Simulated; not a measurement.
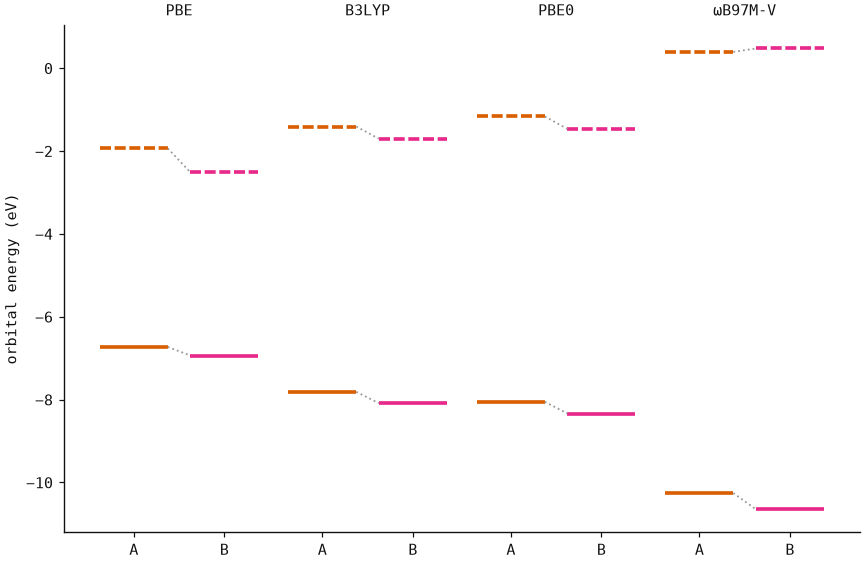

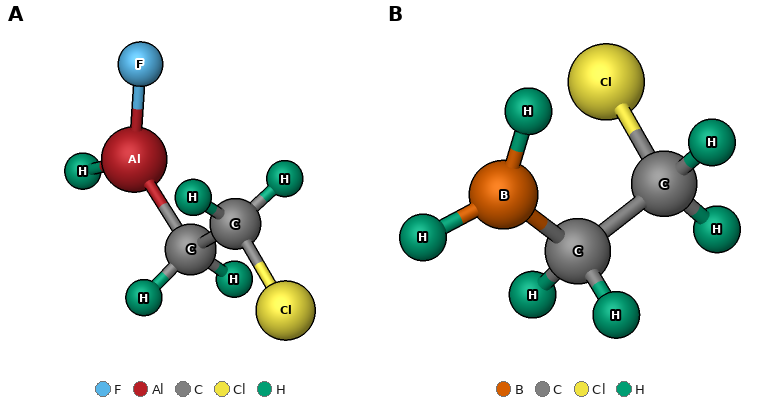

One change: A, C₂H₅AlClF (SMILES [F][AlH][CH2]CCl), becomes B, C₂H₆BCl (SMILES BCCCl). AlHF (bound through Al) on C is replaced by BH₂. HOMO (solid) and LUMO (dashed) computed in def2-TZVPP at PBE0-D4/def2-TZVP geometries, both minima by their frequencies, gas phase. Empty levels above zero depend strongly on the basis.

**What does the change do to HOMO and LUMO?**

PBE: the HOMO falls by 0.21 eV, the LUMO falls by 0.58 eV, and the separation goes from 4.79 to 4.42 eV. B3LYP: the HOMO falls by 0.27 eV, the LUMO falls by 0.30 eV, and the separation goes from 6.41 to 6.38 eV. PBE0: the HOMO falls by 0.28 eV, the LUMO falls by 0.30 eV, and the separation goes from 6.89 to 6.87 eV. ωB97M-V: the HOMO falls by 0.40 eV, the LUMO rises by 0.08 eV, and the separation goes from 10.65 to 11.13 eV.

**Do the functionals agree on the effect?**

Not on every direction; the HOMO shift lies between −0.40 and −0.21 eV and the LUMO shift between −0.58 and 0.08 eV, while the separations themselves differ by up to 6.7 eV between functionals.

Note: one conformer of each flexible molecule.
